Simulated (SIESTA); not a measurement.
**A series of single points on Na₂B**

System: Na₂B (Cmmm, 3 atoms in the cell).
Method: Kohn-Sham DFT of a periodic cell, RPBE, PseudoDojo 0.4 standard, converted to PSML, no spin polarisation (SIESTA 5.4.2).

The 7 runs differ only in the geometry, by an even scaling of the cell at fixed fractional positions. The structure was built on a prototype by a generator; it need not be a known phase.

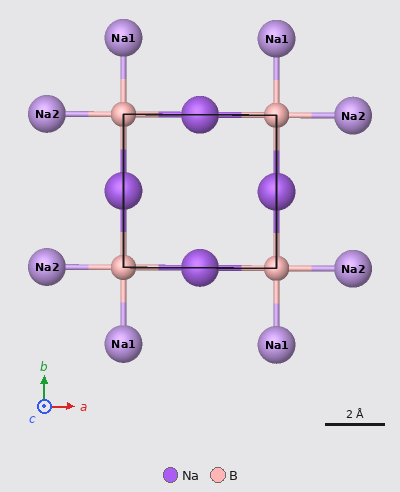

Figure 1. The structure of run 4 (ball-and-stick view of the cell of the calculation, along the c axis; neighbours outside the cell are drawn fainter; atoms are numbered from 1 in the order of the input).

**Input of run 4**
```
SystemName                      Na2B
SystemLabel                     Na2B
NumberOfSpecies                 2
NumberOfAtoms                   3
%block ChemicalSpeciesLabel
  1  11 Na
  2   5 B
%endblock ChemicalSpeciesLabel

LatticeConstant                 1.0 Ang
%block LatticeVectors
     3.7182880000    -3.7398630000     0.0000000000
     3.7182880000     3.7398630000     0.0000000000
     0.0000000000     0.0000000000     2.8130730000
%endblock LatticeVectors
AtomicCoordinatesFormat         Ang
%block AtomicCoordinatesAndAtomicSpecies
     1.8591440000     1.8699315000     1.4065365000  1
     1.8591477183    -1.8699352399     1.4065365000  1
    -0.0000037183     0.0000037399     1.4065365000  2
%endblock AtomicCoordinatesAndAtomicSpecies

%block kgrid.MonkhorstPack
    5   0   0  0.0
    0   5   0  0.0
    0   0   5  0.0
%endblock kgrid.MonkhorstPack
XC.Functional                   GGA
XC.Authors                      RPBE
PAO.BasisSize                   TZP
PAO.EnergyShift                 0.002 Ry
Mesh.Cutoff                     800 Ry
OccupationFunction              FD
ElectronicTemperature           0.05 eV
MaxSCFIterations                120
SCF.MustConverge                false
SCF.Mixer.Method                Pulay
SCF.Mixer.Weight                0.25
SCF.Mixer.History               8
SCF.DM.Tolerance                5.0e-05
SCF.H.Tolerance                 1.0e-03 eV
WriteForces                     true
Charge.Mulliken                 end
SaveRho                         true
SaveElectrostaticPotential      true
SaveTotalPotential              true
SaveDeltaRho                    true
%block PAO.Basis
  Na 4
  n=2 0 1
    3.021
  n=3 0 3
    9.500 0.000 0.000
  n=2 1 1
    3.575
  n=3 1 1
    9.500
%endblock PAO.Basis
```

Command:
```bash
siesta < Na2B.fdf > Na2B.out 2>&1
```

Lattice vectors (Å) and fractional positions of run 4:
```
   3.718288   -3.739863    0.000000
   3.718288    3.739863   -0.000000
  -0.000000   -0.000000    2.813073
Na  0.000000  0.500000  0.500000
Na  0.500001 -0.000000  0.500000
B  -0.000001  0.000000  0.500000
```

Run 6 has the same physical settings and fractional positions; its lattice vectors (Å) are:
```
   3.767218   -3.789077    0.000000
   3.767218    3.789077   -0.000000
  -0.000000   -0.000000    2.850091
```

**Results, with one run withheld**

| run | volume per atom (Å³) | free energy per atom, from the lowest run given (meV) | pressure (GPa) |
| --- | --- | --- | --- |
| 1 | 24.514 | 5.45 | 1.19 |
| 2 | 25.036 | 2.32 | 0.75 |
| 3 | 25.557 | 0.56 | 0.35 |
| 4 | 26.079 | 0.00 | 0.00 |
| 5 | 26.600 | 0.66 | −0.34 |
| 6 | 27.122 | ? | ? |
| 7 | 27.644 | 4.76 | −0.89 |

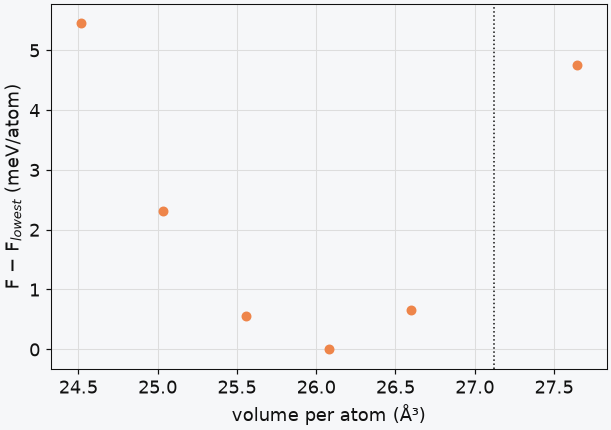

Figure 2. Free energy per atom of the runs given; the dotted line marks run 6.

Fit the runs given and predict run 6.

A cubic polynomial in V^(−2/3) (the Birch–Murnaghan form), fitted to the 6 runs given, misses them by at most 0.03 meV per atom. With x = V^(−2/3) − 0.11432 Å⁻², it reads F = 0.099526 + 255.08 x + 2.4407e+05 x² + 2.9036e+05 x³ (meV per atom). At run 6 it gives 2.25 meV per atom, and the run itself gives 2.27. The slope of the fit gives a pressure −dF/dV of −0.64 GPa there, and the run prints −0.64 GPa. The fit has its minimum at 26.050 Å³ per atom, where V d²F/dV² gives 17.2 GPa. Cell shape and fractional positions are held, so this is the stiffness under even scaling; the relaxed bulk modulus wasn't computed.

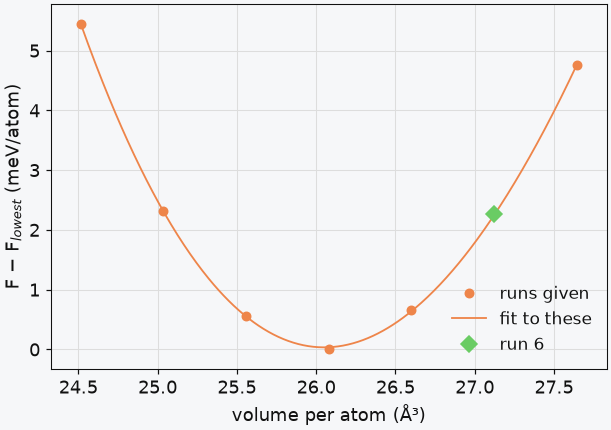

Figure 3. The fit and the withheld run.

**Some lines of the output (run 6)**
```
[...]
outcell: Cell volume (Ang**3)        :     81.3660
stepf: Fermi-Dirac step function
siesta: Etot    =     -2565.104143
siesta: FreeEng =     -2565.114568
        iscf     Eharris(eV)        E_KS(eV)     FreeEng(eV)     dDmax    Ef(eV) dHmax(eV)
siesta: E_KS(eV) =            -2566.6136
siesta: E_KS - E_eggbox =     -2566.6136
siesta: Etot    =     -2566.613583
siesta: FreeEng =     -2566.628310
siesta:         Fermi =      -4.245840
siesta: Cell volume =         81.366017 Ang**3
    Orbital volume contribution        =           5.436431 eV
```

Notes on the run: xc_check: WARNING: Pseudopotential generated with GGA PBE functional. With a small basis of atomic orbitals these values can differ much from converged plane-wave results.

Run times: 7 timed runs behind this (inputs of 3 atoms) took 63 to 69 s of wall time each (median 65 s), on one thread of Arm Neoverse V1. Launch command of the longest: `siesta Na2B.fdf > Na2B.out 2>&1`. The hosts were shared with other jobs.
